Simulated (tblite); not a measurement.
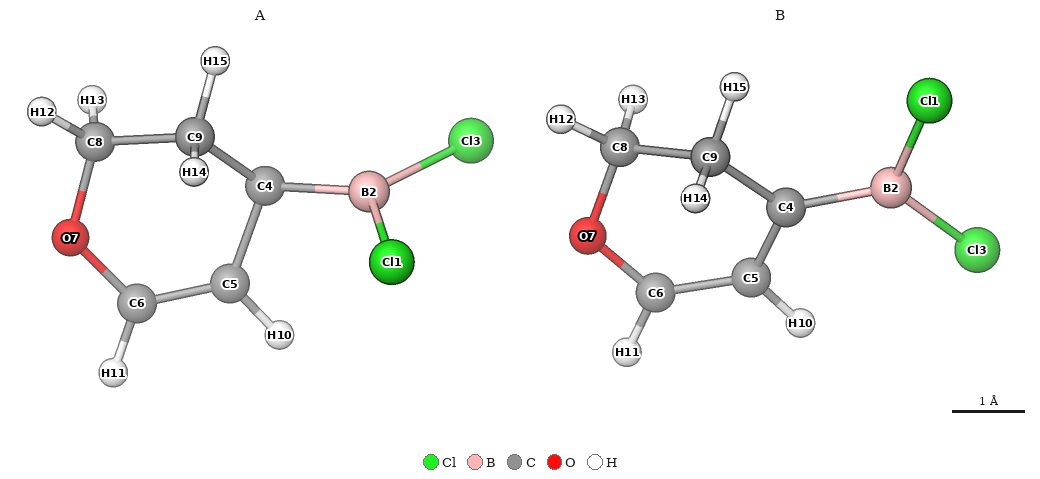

Two geometries of C$_{5}$H$_{6}$BCl$_{2}$O (multiplicity 2), drawn at one scale. One is the start of a relaxation, the other its converged end. The picture is a ball-and-stick view, seen from a free direction.

Computed with GFN2-xTB geometry optimisation, gas phase (tblite). 

Which one is relaxed?

Answer. Structure B is the relaxed one. After 92 geometry steps the energy has fallen by 164.5 kJ/mol. The atom that moves furthest after the best rigid fit is Cl1 (2.32 Å). Largest moves by element: Cl 2.32 Å, H 0.57 Å, C 0.51 Å, O 0.19 Å, B 0.07 Å. Among the contacts that change: C4–C5 1.526 → 1.403 Å, B2–Cl3 1.846 → 1.739 Å, B2–C4 1.592 → 1.515 Å, C6–O7 1.399 → 1.332 Å. Bond angles that change, for instance: B2–C4–C5 111.5° → 123.4°, B2–C4–C9 112.0° → 122.2°, O7–C6–H11 119.6° → 112.3°. Cost: 0.67 s on 1 thread of Arm Neoverse V2, with other jobs on the host.
